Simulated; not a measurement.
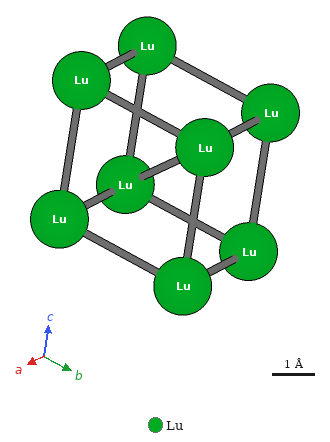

**Figure 1.** The structure as given in the input (ball-and-stick view of the cell of the calculation, seen at an oblique angle). An atom can appear more than once, as a periodic image.

# Lu: single-point calculation

- system: Lu (Im-3m, 1 atom in the cell)
- method: DFT PBE, spin-orbit coupling, plane waves, PAW

The structure was built on a prototype by a generator; it need not be a known phase. It belongs to a series of runs on one base structure; here: states of the whole zone by energy, transport at constant relaxation time.

The input
```yaml
crystal:
  lattice:
    - [-1.9462515853, 1.9462515853, 1.9462515853]
    - [1.9462515853, -1.9462515853, 1.9462515853]
    - [1.9462515853, 1.9462515853, -1.9462515853]
  atoms:
    - { symbol: Lu, position: [0.0, 0.0, 0.0] }
basis:
  ecutwfc: 420
  ecutrho_ratio: 4
kpoints:
  mp_grid: { grid: [10, 10, 10] }
hamiltonian:
  xc: pbe
scf:
  occupations: { method: gaussian, width: 0.05 }
output:
  forces: true
  stress: true
  eigenvalues: true
  populations: true
  hubbard: { sites: [{ species: Lu, l: f }] }
  states_by_energy: { minimum_broadening: 0.05 }
magnetization:
  noncollinear: true
  spin_orbit: true
```

Command:
```bash
dft run input.yaml --threads 4 --pin off --max-ram 9216MiB --backend cpu --events-out ev --progress --plain --runs-dir out
```

Output
```
Lu: projections on atomic orbitals take those of the free atom [Kr 4d10] 4f14 5s2 5p6 5d1 6s2, of charge +0.00 (hamiltonian.pseudopotentials.projection_atoms); the dataset's partial waves leave at most 6.8e-7 of an orbital's norm unspanned inside its sphere
Engine: dft, aarch64-unknown-linux-gnu
Pseudopotentials: kind: paw_fr
Pseudopotential: Lu, paw_fr, valence charge 25, recommended cutoff 420 eV (normal), Lu.paw#standard-fr
Functional definition: PBE
  parameter kappa = 0.804
  parameter beta = 0.06672455060314922
  exchange = pbe_x(kappa = kappa, mu = beta*pi^2/3)
  correlation = pbe_c(beta = beta)
non-collinear run that drives no moment, with spin-orbit: no starting moment large enough to seed its density (crystal.atoms[].spin), no starting occupations that ask for one, no magnetisation constraint and no magnetic field, so the semilocal B_xc is pinned to zero
Crystal: 1 atoms, lattice volume = 29.489 Å³
Basis set: ecut = 420 eV, 603 PW (Γ), exchange–correlation on 48×48×48 points (8 copies of the dense FFT grid, shifted against one another)
Bands: 34, of which v1, the nominal top of the filled ones, is band 25 counted from 1 (24 counted from 0)
Symmetry: 48 space group operations + 48 with time reversal
Magnetic group: BNS 229.141 (UNI 1643), of the structure as read, at distance tolerance 3.1e-5 Å
k-points: 47 of 1000
Projection manifold: j_resolved (fully-relativistic pseudo-atomic orbitals)
Non-local potential: Lu, projectors of the file, l = 0: 3, l = 1: 4, l = 2: 4, l = 3: 6
PAW form: soft (Blöchl's): semilocal exchange-correlation on the pseudo side does not see the compensation charge
PAW one-centre angular grid: Lu, 590 points (default); XC on 64 Gauss nodes
Initial density: superposition of atomic densities (chi_scale 0.1, normalization cell)
Initial wavefunctions: pseudopotential atomic-orbital guess
Functional: x = pbe(κ = 0.804, μ = 0.2195149727645171), c = pbe(β = 0.06672455060314922)
SCF iter   1: F=—  HF=-14749.485158 eV  |F-HF|=—  |Δ(HF+E_count)|=         —  Δρ=2.07e-2  dr2=1.82e-1  dr2_m=0.00e0 (ungated)  ethr=3.10e-3  |M|=0.00e0 ∫|m|=0.00e0 μB  |m|>n=0.0e0 m-floor=0.0e0 τ_xc=0.0e0  β_m=0.30  ⟨swp⟩=8.0  Hψ=4649  notcnv=0  defer=6
preconditioner: auto → none  [insulator: Δε(μ)=0.064 eV  Ē_g=13.456 eV  σ=0.050 eV  W_gap=0.52  n_scr=12 (ndim 8)  ℏωp=32.8 eV  f_vac=0.000  D(μ)=1.67/eV (n_scr^D=12)  ε∞_Penn≈6.9]
SCF iter   2: F=—  HF=-14749.446724 eV  |F-HF|=—  |Δ(HF+E_count)|=   3.84e-2  Δρ=1.23e-2  dr2=5.42e-2  dr2_m=0.00e0 (ungated)  ethr=7.27e-4  |M|=0.00e0 ∫|m|=0.00e0 μB  |m|>n=0.0e0 m-floor=0.0e0 τ_xc=0.0e0  β_m=0.43  ⟨swp⟩=3.5  Hψ=1777  notcnv=0  defer=166
SCF iter   3: F=—  HF=-14749.438810 eV  |F-HF|=—  |Δ(HF+E_count)|=   7.91e-3  Δρ=4.67e-3  dr2=7.48e-3  dr2_m=0.00e0 (ungated)  ethr=2.17e-4  |M|=0.00e0 ∫|m|=0.00e0 μB  |m|>n=0.0e0 m-floor=0.0e0 τ_xc=0.0e0  β_m=0.41  ⟨swp⟩=2.4  Hψ=1287  notcnv=0  defer=166
SCF iter   4: F=—  HF=-14749.437452 eV  |F-HF|=—  |Δ(HF+E_count)|=   1.36e-3  Δρ=2.26e-3  dr2=9.96e-4  dr2_m=0.00e0 (ungated)  ethr=2.99e-5  |M|=0.00e0 ∫|m|=0.00e0 μB  |m|>n=0.0e0 m-floor=0.0e0 τ_xc=0.0e0  β_m=0.71  ⟨swp⟩=3.0  Hψ=1640  notcnv=0  defer=166
SCF iter   5: F=—  HF=-14749.437600 eV  |F-HF|=—  |Δ(HF+E_count)|=   1.48e-4  Δρ=4.77e-4  dr2=7.97e-5  dr2_m=0.00e0 (ungated)  ethr=3.98e-6  |M|=0.00e0 ∫|m|=0.00e0 μB  |m|>n=0.0e0 m-floor=0.0e0 τ_xc=0.0e0  β_m=0.60  ⟨swp⟩=2.1  Hψ=1391  notcnv=0  defer=166
SCF iter   6: F=—  HF=-14749.437566 eV  |F-HF|=—  |Δ(HF+E_count)|=   3.40e-5  Δρ=1.58e-4  dr2=4.16e-6  dr2_m=0.00e0 (ungated)  ethr=3.19e-7  |M|=0.00e0 ∫|m|=0.00e0 μB  |m|>n=0.0e0 m-floor=0.0e0 τ_xc=0.0e0  β_m=0.80  ⟨swp⟩=2.4  Hψ=1279  notcnv=0  defer=166
SCF iter   7: F=—  HF=-14749.437565 eV  |F-HF|=—  |Δ(HF+E_count)|=   1.63e-6  Δρ=2.56e-5  dr2=9.33e-8  dr2_m=0.00e0 (ungated)  ethr=4.00e-10  |M|=0.00e0 ∫|m|=0.00e0 μB  |m|>n=0.0e0 m-floor=0.0e0 τ_xc=0.0e0  β_m=0.71  ⟨swp⟩=12.3  Hψ=6560  notcnv=0
SCF iter   8: F=-14749.437565 eV  HF=-14749.437565 eV  |F-HF|=1.37e-8  |Δ(HF+E_count)|=   5.50e-8  Δρ=7.10e-6  dr2=5.96e-9  dr2_m=0.00e0 (ungated)  ethr=3.73e-10  |M|=0.00e0 ∫|m|=0.00e0 μB  |m|>n=0.0e0 m-floor=0.0e0 τ_xc=0.0e0  ⟨swp⟩=5.8  Hψ=3451  notcnv=0
SCF 1 converged in 8 iterations: F = -14749.437565 eV  dr2 = 5.96e-9
  greatest PAW one-centre occupation: 0.998 electrons in one spin orbital (limit 2), on the Lu atom at site 0 (counted from 0), in its partial waves of l = 0
NSCF: frozen V_eff on 8 k-points
SCF converged after 8 iterations
Magnetization: |M| = 0.0000 μB,  M = (+0.0000, +0.0000, +0.0000) μB
Absolute magnetization: 0.0000 μB (∫|m|)
  site 0: m = (+0.0000, +0.0000, +0.0000) μB, |m| = 0.0000 μB  (R = 1.39 Å)
Free energy (F): -14749.437565 eV
Harris-Foulkes:  -14749.437565 eV  (|F-HF|=1.37e-8)
Internal energy: -14749.435279 eV  (E = F + TS)
E sigma→0 (E₀):  -14749.436422 eV
Entropy (-TS):   -0.002286 eV (-2.286 meV/atom)
Fermi energy:    13.645603 eV
--- Per-component energies (eV) ---
  E_band       = -11.441644
  E_kinetic    = 417.855557
  E_local      = -6754.488001  (includes V_loc(G=0)·N_el)
  E_nonlocal   = 575.766095
  E_hartree    = 2827.468210
  E_xc         = -217.415082
  E_vxc        = -257.331719  (∫ρ·V_xc dr)
  E_paw        = -7391.522791  (= ΣΔE_a)
  E_vpaw       = 351.826456  (= ΣTr[D̂ρ^β])
  E_aug_tail   = 0.000027  (compensation charges beyond the density's cutoff)
  E_ewald      = -4207.099294
  E_smearing   = -0.002286  (= −TS)
  E_closure    = -0.000000  (closes the sum)
  Σ components = -14749.437565   (vs F -14749.437565, Δ=0.00e0)
--- Forces (eV/Å), atoms counted from 1 ---
  atom   1  Lu     0.00000000    -0.00000000    -0.00000000
  max |Σ_I F_I| component: 5.00e-29 eV/Å
--- Stress (GPa, compression-positive) ---
       -0.336992      -0.000000       0.000000
       -0.000000      -0.336992      -0.000000
        0.000000       0.000000      -0.336992
  P = ⅓ Tr σ = -0.3370 GPa (-3.370 kbar)
--- Band table (eV; the first three rows and the last of 47) ---
  k-point 0: bands = ["-42.6509", "-42.6509", "-18.2040", "-18.2040", "-11.2252", "-11.2252", "-11.2252", "-11.2252", "7.5451", "7.5451", "7.7473", "7.7473", "7.7598", "7.7598", "7.7598", "7.7598", "9.2545", "9.2545", "9.2545", "9.2545", "9.2881", "9.2881", "9.3192", "9.3192", "15.6841", "15.6841", "15.6841", "15.6841", "15.9452", "15.9452", "18.0153", "18.0153", "18.0153", "18.0153"]
  k-point 1: bands = ["-42.6480", "-42.6480", "-18.2161", "-18.2161", "-11.2689", "-11.2689", "-11.2338", "-11.2338", "7.7470", "7.7470", "7.7594", "7.7594", "7.7598", "7.7598", "7.8315", "7.8315", "9.2544", "9.2544", "9.2577", "9.2577", "9.2847", "9.2847", "9.3158", "9.3158", "15.5215", "15.5215", "15.6380", "15.6380", "16.1051", "16.1051", "17.7146", "17.7146", "18.0184", "18.0184"]
  k-point 2: bands = ["-42.6404", "-42.6404", "-18.2479", "-18.2479", "-11.3806", "-11.3806", "-11.2560", "-11.2560", "7.7468", "7.7468", "7.7590", "7.7590", "7.7603", "7.7603", "8.6316", "8.6316", "9.2548", "9.2548", "9.2639", "9.2639", "9.2804", "9.2804", "9.3073", "9.3073", "15.0559", "15.0559", "15.0906", "15.0906", "16.9147", "16.9147", "17.5166", "17.5166", "18.0841", "18.0841"]
  k-point 46: bands = ["-42.5968", "-42.5968", "-18.4076", "-18.4076", "-11.6366", "-11.6366", "-11.6366", "-11.6366", "7.7469", "7.7469", "7.7628", "7.7628", "7.7628", "7.7628", "9.2559", "9.2559", "9.2577", "9.2577", "9.3024", "9.3024", "9.3024", "9.3024", "12.1793", "12.1793", "12.1793", "12.1793", "18.3344", "18.3344", "19.7474", "19.7474", "19.7474", "19.7474", "19.9471", "19.9471"]
--- Löwdin populations: 1 site ---
  site symbol       q [e]
     0     Lu     24.9245
  spilling = 0.003021 (of n_electrons = 25.000000)
--- Occupation matrices: 1 shell (Löwdin-built; ε = 2.00e-2, provisional) ---
  Lu0 f_4F: site group Oh (m-3m)
  Lu0 f_4F spinor Tr n = 13.9899  λ = 0.999 0.999 0.999 0.999 0.999 0.999 0.999 0.999 0.999 0.999 1.000 1.000 1.000 1.000  [14× z3 0.14 (T1u 0.43) G3/2u(0.57)]
  Tr n, λ and their labels are of the run-group-symmetrised matrices; stabiliser: 96 of 96 elements of G0×{1,Θ} (closed), max defect 7.4e-15 at τ = 4.2e-3
```

File populations.tsv
```
# site	symbol	l	j	q
# orbitals = lowdin
# n_electrons = 25.000000
# spilling = 0.003021
# projection_atom_Lu: [Kr 4d10] 4f14 5s2 5p6 5d1 6s2
0	Lu	0_5S	0.5	1.976489
0	Lu	0_6S	0.5	0.784073
0	Lu	1_5P	0.5	1.994424
0	Lu	1_5P	1.5	3.978464
0	Lu	2_5D	1.5	0.816882
0	Lu	2_5D	2.5	1.384260
0	Lu	3_4F	2.5	5.997051
0	Lu	3_4F	3.5	7.992827
```

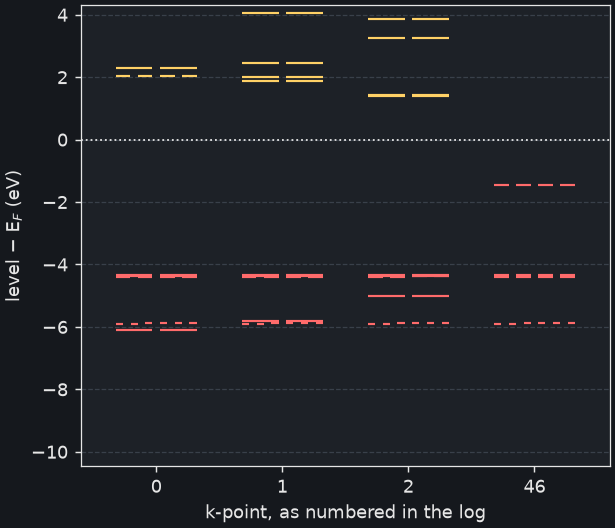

**Figure 2.** Kohn–Sham levels near the Fermi level (dotted) at the few k-points that the log prints; levels within 0.02 eV of each other stand side by side. The system is metallic on the full mesh.

Results in brief

- outcome: converged
- space group (tolerance 0.01 Å): Im-3m (229)
- electrons treated: 25
- free energy: −14749.4376 eV
- Fermi energy: 13.646 eV
- gap on the k-point mesh: none (metallic)
- net moment of the cell: 0.00 μB
- integrated absolute moment: 0.00 μB
- pressure: −0.34 GPa
- largest force (length of the vector): under 0.001 eV/Å
- hardware: 4 threads of Arm Neoverse V2, 24 GiB of memory available, shared host
- wall time: 11 min (CPU time 42 min)
- peak memory: 1.2 GiB
